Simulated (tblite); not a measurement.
**Geometry relaxation, with input and output: C4H7F3SSi (part 1 of 4)**

The run: geometry relaxation of C4H7F3SSi, SMILES FC(F)(F)[SiH2]SC1CC1. Method and program: GFN2-xTB geometry optimisation, gas phase (tblite 0.8.0).

It belongs to a series of runs on one base structure; here: H on S replaced by cPr.

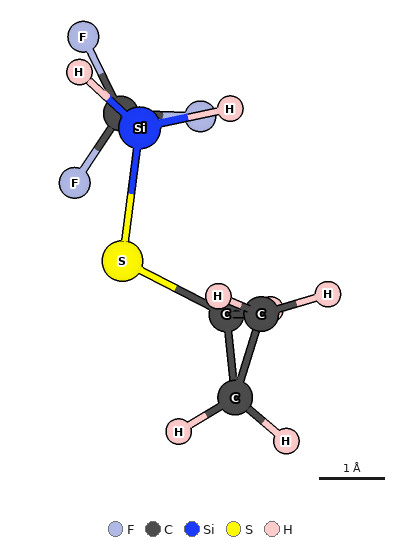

Figure 1. The starting structure (ball-and-stick view, seen at an oblique angle). Bond lengths as drawn: C–C 1.51 to 1.52 Å, C–F 1.36 to 1.38 Å, C–H 1.09 to 1.11 Å, C–S 1.83 Å, C–Si 1.88 Å, H–Si 1.46 to 1.48 Å and S–Si 2.14 Å.

## Input file
```
{"job": {"kind": "relax", "xc": "GFN2-xTB", "basis": "xTB"}, "charge": 0, "multiplicity": 1}
F     -2.766100     0.438600    -1.429900
C     -3.004300    -0.188700    -0.228200
F     -4.277200     0.086600     0.172900
F     -2.753600    -1.526700    -0.389000
Si    -1.724200     0.485400     0.972200
S     -0.078900    -0.886600     1.004000
C      1.262200    -0.279300    -0.078000
C      2.251400     0.573100     0.702200
C      2.675800    -0.766300     0.134300
H     -2.381000     0.633500     2.264500
H     -1.170800     1.761200     0.456500
H      1.035400    -0.041200    -1.125300
H      2.500500     1.511100     0.209600
H      2.217300     0.573100     1.807800
H      2.887300    -1.592200     0.816500
H      3.318500    -0.772600    -0.766500
```

The first line tells a small driver script what to run in tblite; the rest is the geometry in Å.

Hardware: 1 CPU thread, shared host.

Launch command:
```bash
OMP_NUM_THREADS=1 python <driver script> task.json out
```

## What the program printed
```
step      E/eV     max force
  0    -851.18528    2.230
  1    -851.36919    1.231
  2    -851.56714    0.731
  3    -851.60930    0.485
  4    -851.64441    0.413
  5    -851.66323    0.464
  6    -851.68494    0.361
  7    -851.69930    0.358
  8    -851.71404    0.335
  9    -851.72651    0.288
 10    -851.73595    0.245
 11    -851.74141    0.147
 12    -851.74519    0.176
 13    -851.74925    0.218
 14    -851.75386    0.194
 15    -851.75802    0.197
 16    -851.76081    0.170
 17    -851.76243    0.089
 18    -851.76346    0.089
 19    -851.76439    0.081
 20    -851.76531    0.096
 21    -851.76612    0.080
 22    -851.76680    0.078
 23    -851.76744    0.069
 24    -851.76808    0.073
 25    -851.76869    0.078
 26    -851.76916    0.054
 27    -851.76952    0.047
 28    -851.76986    0.047
 29    -851.77020    0.046
 30    -851.77054    0.044
 31    -851.77088    0.065
 32    -851.77126    0.071
 33    -851.77164    0.050
 34    -851.77197    0.044
 35    -851.77222    0.043
 36    -851.77248    0.064
 37    -851.77282    0.076
 38    -851.77323    0.062
 39    -851.77356    0.046
 40    -851.77377    0.035
 41    -851.77396    0.040
 42    -851.77425    0.052
 43    -851.77470    0.072
 44    -851.77523    0.064
 45    -851.77571    0.058
 46    -851.77612    0.047
 47    -851.77655    0.061
 48    -851.77702    0.075
 49    -851.77748    0.062
 50    -851.77792    0.048
 51    -851.77844    0.057
 52    -851.77926    0.091
 53    -851.78053    0.127
 54    -851.78203    0.126
 55    -851.78310    0.129
 56    -851.78288    0.147
 57    -851.78479    0.095
 58    -851.78556    0.088
 59    -851.78766    0.123
 60    -851.78960    0.105
 61    -851.79274    0.182
 62    -851.79518    0.217
 63    -851.79773    0.254
 64    -851.80037    0.094
 65    -851.80232    0.074
 66    -851.80561    0.118
 67    -851.80663    0.079
 68    -851.80756    0.083
 69    -851.80824    0.070
 70    -851.80893    0.087
 71    -851.80976    0.084
 72    -851.81044    0.073
 73    -851.81082    0.049
 74    -851.81113    0.060
 75    -851.81164    0.065
 76    -851.81254    0.085
 77    -851.81423    0.117
 78    -851.81600    0.150
 79    -851.81743    0.153
 80    -851.81817    0.214
 81    -851.81944    0.078
 82    -851.82003    0.053
 83    -851.82127    0.096
 84    -851.82215    0.089
 85    -851.82322    0.061
 86    -851.82346    0.171
 87    -851.82446    0.071
 88    -851.82525    0.062
 89    -851.82636    0.123
 90    -851.82707    0.084
 91    -851.82757    0.065
 92    -851.82815    0.089
 93    -851.82850    0.056
 94    -851.82891    0.051
 95    -851.83014    0.064
 96    -851.83066    0.061
 97    -851.83121    0.048
 98    -851.83161    0.062
 99    -851.83192    0.053
100    -851.83240    0.055
101    -851.83299    0.054
102    -851.83371    0.053
103    -851.83471    0.086
104    -851.83598    0.088
105    -851.83728    0.082
106    -851.83893    0.080
107    -851.83992    0.089
108    -851.84085    0.117
109    -851.84172    0.075
110    -851.84312    0.065
111    -851.84369    0.056
112    -851.84442    0.053
113    -851.84519    0.065
114    -851.84604    0.067
115    -851.84710    0.082
116    -851.84816    0.089
117    -851.84887    0.048
118    -851.84926    0.035
119    -851.84946    0.028
120    -851.84959    0.026
121    -851.84972    0.035
122    -851.84990    0.043
123    -851.85011    0.047
124    -851.85031    0.049
125    -851.85048    0.035
126    -851.85061    0.023
127    -851.85069    0.023
128    -851.85074    0.020
129    -851.85078    0.025
130    -851.85083    0.024
131    -851.85090    0.022
132    -851.85095    0.020
133    -851.85098    0.018
134    -851.85100    0.016
135    -851.85102    0.012
136    -851.85106    0.015
137    -851.85112    0.016
138    -851.85117    0.017
139    -851.85121    0.016
140    -851.85126    0.014
141    -851.85130    0.018
142    -851.85135    0.024
143    -851.85140    0.020
144    -851.85145    0.019
145    -851.85150    0.018
146    -851.85159    0.022
147    -851.85173    0.027
148    -851.85199    0.042
149    -851.85232    0.057
150    -851.85269    0.043
151    -851.85258    0.180
152    -851.85324    0.053
153    -851.85351    0.046
154    -851.85431    0.141
155    -851.85469    0.031
156    -851.85495    0.036
157    -851.85504    0.168
158    -851.85553    0.043
159    -851.85573    0.044
160    -851.85612    0.149
161    -851.85655    0.033
162    -851.85675    0.032
163    -851.85692    0.134
164    -851.85730    0.024
165    -851.85749    0.024
166    -851.85756    0.146
167    -851.85802    0.021
168    -851.85814    0.020
169    -851.85816    0.089
170    -851.85831    0.029
171    -851.85838    0.024
172    -851.85864    0.081
173    -851.85882    0.034
174    -851.85895    0.034
175    -851.85840    0.194
176    -851.85919    0.046
177    -851.85932    0.024
178    -851.85936    0.095
179    -851.85955    0.018
180    -851.85963    0.018
181    -851.85978    0.043
182    -851.85986    0.019
183    -851.85993    0.019
184    -851.86021    0.026
185    -851.85926    0.214
186    -851.86077    0.074
187    -851.86113    0.044
188    -851.85314    0.609
189    -851.86154    0.034
190    -851.86185    0.031
191    -851.85627    0.593
192    -851.86252    0.028
193    -851.86297    0.051
194    -851.85806    0.590
195    -851.86380    0.076
196    -851.86435    0.100
197    -851.86124    0.541
198    -851.86570    0.117
199    -851.86652    0.133
200    -851.86491    0.448
201    -851.86873    0.125
202    -851.86988    0.121
203    -851.86925    0.314
204    -851.87308    0.074
205    -851.87441    0.073
206    -851.87422    0.275
207    -851.87785    0.060
208    -851.87911    0.060
209    -851.87724    0.282
210    -851.88146    0.041
211    -851.88229    0.046
212    -851.88262    0.165
213    -851.88361    0.044
214    -851.88392    0.044
215    -851.88457    0.067
216    -851.88479    0.034
217    -851.88498    0.034
218    -851.88512    0.025
219    -851.88522    0.033
220    -851.88530    0.039
221    -851.88537    0.047
222    -851.88549    0.062
223    -851.88558    0.061
224    -851.88570    0.055
225    -851.88587    0.043
226    -851.88602    0.032
227    -851.88614    0.034
228    -851.88627    0.033
229    -851.88643    0.049
230    -851.88662    0.063
231    -851.88681    0.055
232    -851.88696    0.044
233    -851.88709    0.043
234    -851.88725    0.043
235    -851.88742    0.033
236    -851.88757    0.031
237    -851.88771    0.030
238    -851.88785    0.028
239    -851.88806    0.030
240    -851.88819    0.029
241    -851.88835    0.030
242    -851.88845    0.022
243    -851.88852    0.015
244    -851.88855    0.009
```

## Trajectory as extended XYZ (Å, eV, eV/Å), 50 of the 245 frames kept, from step=0 to step=244
```
16
Properties=species:S:1:pos:R:3:forces:R:3 step=0 energy=-851.18528
F    -2.7661    0.4386   -1.4299   -0.7740  -0.7770   0.3790
C    -3.0043   -0.1887   -0.2282    0.2780   0.0870  -0.4230
F    -4.2772    0.0866    0.1729    0.6640  -0.7710  -0.8410
F    -2.7536   -1.5267   -0.3890   -1.2430   0.8640  -0.3710
Si   -1.7242    0.4854    0.9722    1.7040   1.1270   0.8950
S    -0.0789   -0.8866    1.0040   -0.1000  -0.5930  -0.1510
C     1.2622   -0.2793   -0.0780    0.5120   0.3540   0.6450
C     2.2514    0.5731    0.7022    0.0830  -0.4580  -0.3820
C     2.6758   -0.7663    0.1343    0.0870   0.2670  -0.3700
H    -2.3810    0.6335    2.2645    0.1150  -0.1390  -0.0450
H    -1.1708    1.7612    0.4565   -0.3680  -0.3910   0.0790
H     1.0354   -0.0412   -1.1253   -0.3080   0.0650   0.7610
H     2.5005    1.5111    0.2096    0.4020  -0.3050   0.3680
H     2.2173    0.5731    1.8078   -0.3570   0.2800  -0.9630
H     2.8873   -1.5922    0.8165   -0.1890   0.4610  -0.1990
H     3.3185   -0.7726   -0.7665   -0.5060  -0.0710   0.6170
16
Properties=species:S:1:pos:R:3:forces:R:3 step=5 energy=-851.66323
F    -2.8243    0.3967   -1.4512    0.0820   0.0220   0.0690
C    -2.9539   -0.1658   -0.2252   -0.2200  -0.1890  -0.3620
F    -4.2407    0.0322    0.1208    0.0550   0.2220   0.2080
F    -2.8603   -1.4946   -0.4270    0.0990  -0.0370  -0.0050
Si   -1.6148    0.5156    1.0290   -0.0180   0.0700  -0.2920
S    -0.0712   -0.9645    0.9867    0.0050  -0.1910   0.0660
C     1.2621   -0.2698   -0.0316    0.0840   0.1050  -0.0210
C     2.2710    0.5716    0.6789   -0.0860   0.1080   0.0810
C     2.6700   -0.7576    0.1281    0.0870  -0.0700  -0.0560
H    -2.3581    0.6176    2.2770    0.2160  -0.0760   0.0270
H    -1.1801    1.7832    0.4422   -0.0130  -0.1580   0.0990
H     0.9817   -0.0225   -1.0437   -0.2830   0.1010   0.0640
H     2.5714    1.5028    0.2272    0.2190  -0.0510  -0.0620
H     2.1744    0.6087    1.7518   -0.0350   0.1590   0.0740
H     2.8713   -1.5610    0.8185   -0.0270   0.0420   0.0590
H     3.2938   -0.7836   -0.7579   -0.1650  -0.0560   0.0510
16
Properties=species:S:1:pos:R:3:forces:R:3 step=10 energy=-851.73595
F    -2.8316    0.3912   -1.4751   -0.0630  -0.0260  -0.0680
C    -2.9582   -0.1828   -0.2602    0.1080   0.0800   0.1270
F    -4.2160    0.0746    0.1526    0.0450  -0.0150  -0.0540
F    -2.8835   -1.5106   -0.4573   -0.1280   0.0220  -0.0580
Si   -1.5996    0.4842    0.9822    0.0410  -0.2350   0.0570
S    -0.0647   -1.0114    0.9910    0.0530   0.1750   0.0320
C     1.2541   -0.2500   -0.0140   -0.1510   0.0170   0.0560
C     2.2726    0.5901    0.6859   -0.0070   0.0110   0.0010
C     2.6571   -0.7483    0.1394   -0.1570  -0.0440   0.0250
H    -2.2695    0.5835    2.2703    0.0750  -0.0800  -0.0210
H    -1.1726    1.7648    0.4515    0.0770   0.0060  -0.0760
H     0.8864    0.0157   -0.9939    0.1050   0.0280  -0.0190
H     2.6534    1.4817    0.2151   -0.0640   0.0530  -0.0760
H     2.1560    0.6718    1.7549    0.0900   0.0330   0.0500
H     2.8547   -1.5433    0.8381   -0.0750  -0.0680   0.0410
H     3.2541   -0.8022   -0.7569    0.0510   0.0440  -0.0170
16
Properties=species:S:1:pos:R:3:forces:R:3 step=15 energy=-851.75802
F    -2.8437    0.3858   -1.4906    0.0310   0.0350   0.0010
C    -2.9516   -0.1819   -0.2699   -0.0730  -0.0400  -0.0570
F    -4.1979    0.0952    0.1587   -0.0380   0.0620   0.0280
F    -2.9218   -1.5099   -0.4787   -0.0040  -0.0350   0.0010
Si   -1.5847    0.4518    0.9710   -0.0240   0.0960   0.0280
S    -0.0419   -1.0037    1.0185   -0.0050  -0.0840   0.0550
C     1.2351   -0.2282   -0.0012    0.0990  -0.0290  -0.0240
C     2.2699    0.6004    0.6892    0.0580  -0.0080  -0.0040
C     2.6264   -0.7532    0.1460    0.1500   0.1200   0.0450
H    -2.2218    0.5436    2.2710   -0.0320  -0.0540   0.0200
H    -1.1511    1.7351    0.4386    0.0340  -0.0590  -0.0370
H     0.8854    0.0395   -0.9873   -0.0120   0.0230   0.0240
H     2.6524    1.4806    0.1906   -0.0600  -0.0460   0.0190
H     2.1815    0.7026    1.7624    0.0280   0.0060  -0.0870
H     2.8170   -1.5515    0.8492   -0.1060   0.0540  -0.0610
H     3.2395   -0.7973   -0.7439   -0.0460  -0.0410   0.0460
16
Properties=species:S:1:pos:R:3:forces:R:3 step=20 energy=-851.76531
F    -2.8438    0.3885   -1.4942    0.0180   0.0040   0.0350
C    -2.9571   -0.1837   -0.2751   -0.0110   0.0090  -0.0010
F    -4.1977    0.1133    0.1611   -0.0070   0.0090  -0.0130
F    -2.9420   -1.5120   -0.4875   -0.0280   0.0320   0.0150
Si   -1.5835    0.4439    0.9716   -0.0050  -0.0020  -0.0180
S    -0.0332   -1.0078    1.0325    0.0160  -0.0120  -0.0180
C     1.2402   -0.2268    0.0042    0.0020   0.0420   0.0110
C     2.2759    0.6066    0.6888   -0.0080   0.0190  -0.0050
C     2.6346   -0.7419    0.1518   -0.0460  -0.0660  -0.0520
H    -2.2146    0.5166    2.2760   -0.0390  -0.0180  -0.0070
H    -1.1331    1.7147    0.4225    0.0060  -0.0520  -0.0040
H     0.8830    0.0512   -0.9759   -0.0190  -0.0070   0.0090
H     2.6436    1.4829    0.1796    0.0090   0.0490  -0.0210
H     2.1963    0.7168    1.7583    0.0080   0.0140   0.0330
H     2.7864   -1.5484    0.8495    0.0570  -0.0040   0.0440
H     3.2375   -0.8048   -0.7399    0.0480  -0.0170  -0.0090
16
Properties=species:S:1:pos:R:3:forces:R:3 step=25 energy=-851.76869
F    -2.8360    0.3947   -1.4881    0.0010   0.0080  -0.0150
C    -2.9646   -0.1801   -0.2729    0.0040   0.0110   0.0200
F    -4.2039    0.1299    0.1577   -0.0080   0.0170  -0.0120
F    -2.9639   -1.5071   -0.4872   -0.0300  -0.0110  -0.0020
Si   -1.5859    0.4318    0.9727    0.0040  -0.0560   0.0200
S    -0.0273   -1.0127    1.0338   -0.0030   0.0040   0.0050
C     1.2427   -0.2193    0.0089   -0.0170  -0.0470  -0.0140
C     2.2834    0.6126    0.6854   -0.0140  -0.0030  -0.0110
C     2.6344   -0.7431    0.1479    0.0290   0.0520   0.0510
H    -2.2268    0.4945    2.2732   -0.0160   0.0050  -0.0050
H    -1.1191    1.6876    0.4101    0.0030   0.0140   0.0050
H     0.8736    0.0567   -0.9670    0.0180   0.0080  -0.0170
H     2.6398    1.4933    0.1712    0.0190  -0.0330   0.0020
H     2.2096    0.7283    1.7566    0.0220  -0.0100  -0.0290
H     2.7880   -1.5409    0.8584    0.0250   0.0270  -0.0080
H     3.2486   -0.8175   -0.7371   -0.0370   0.0140   0.0100
16
Properties=species:S:1:pos:R:3:forces:R:3 step=30 energy=-851.77054
F    -2.8306    0.3988   -1.4854    0.0070  -0.0100  -0.0040
C    -2.9704   -0.1772   -0.2712   -0.0160  -0.0120  -0.0250
F    -4.2085    0.1464    0.1523    0.0050   0.0270   0.0090
F    -2.9865   -1.5042   -0.4874   -0.0160  -0.0020  -0.0080
Si   -1.5868    0.4168    0.9761   -0.0100   0.0280  -0.0010
S    -0.0226   -1.0191    1.0365   -0.0030  -0.0190   0.0050
C     1.2431   -0.2232    0.0091    0.0190   0.0300   0.0220
C     2.2816    0.6173    0.6811    0.0350  -0.0070   0.0090
C     2.6386   -0.7374    0.1527   -0.0040  -0.0250  -0.0280
H    -2.2397    0.4838    2.2705    0.0050   0.0000   0.0030
H    -1.1132    1.6707    0.4093   -0.0130  -0.0130   0.0310
H     0.8754    0.0586   -0.9666    0.0190  -0.0400   0.0040
H     2.6441    1.4926    0.1637   -0.0160   0.0030  -0.0150
H     2.2216    0.7331    1.7520   -0.0250   0.0140   0.0070
H     2.8001   -1.5300    0.8660    0.0070   0.0040   0.0100
H     3.2462   -0.8180   -0.7351    0.0070   0.0220  -0.0190
16
Properties=species:S:1:pos:R:3:forces:R:3 step=35 energy=-851.77222
F    -2.8238    0.3978   -1.4870    0.0020  -0.0090  -0.0120
C    -2.9782   -0.1764   -0.2741    0.0110   0.0090   0.0010
F    -4.2103    0.1731    0.1481    0.0110   0.0030  -0.0070
F    -3.0181   -1.5025   -0.4916   -0.0210   0.0080   0.0070
Si   -1.5915    0.4027    0.9795   -0.0010  -0.0110  -0.0080
S    -0.0195   -1.0273    1.0392    0.0070   0.0170  -0.0020
C     1.2479   -0.2244    0.0161    0.0010  -0.0270  -0.0130
C     2.2885    0.6203    0.6790   -0.0320   0.0140  -0.0060
C     2.6450   -0.7354    0.1533    0.0110   0.0110   0.0180
H    -2.2506    0.4737    2.2705    0.0090  -0.0130   0.0090
H    -1.1117    1.6556    0.4205   -0.0050   0.0240   0.0110
H     0.8849    0.0451   -0.9643   -0.0180  -0.0110   0.0000
H     2.6438    1.4924    0.1513   -0.0150   0.0210   0.0100
H     2.2256    0.7431    1.7490    0.0080   0.0130  -0.0010
H     2.8157   -1.5183    0.8746    0.0190  -0.0300  -0.0240
H     3.2448   -0.8104   -0.7407    0.0120  -0.0190   0.0180
```

The GFN2-xTB geometry optimisation behind this (16 atoms in its input) took 3.3 s of wall time on one thread of Arm Neoverse N1, with a peak memory of 0.18 GiB. The machine was shared with other jobs, which can slow a run.
